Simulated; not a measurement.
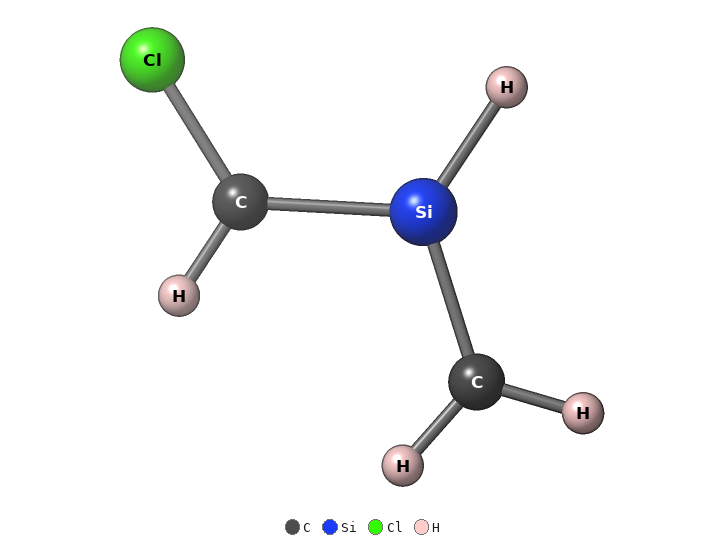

All atoms lie in one plane, which faces the viewer. The species has charge +1 and is a spin singlet. Computed geometry: PBE-D4/def2-SVP optimisation. No frequency run is at hand to confirm it as a minimum.

**Which symmetry elements does this geometry have?**

It has 1 mirror plane, so the point group is Cs. The group has 2 operations. The geometry is achiral, and symmetry allows a dipole moment.

Run time: the run behind this (8 atoms in its input) needed 3.9 s of wall time on 2 threads of AMD EPYC 9B45. The host was shared with other jobs. The program was a development build.
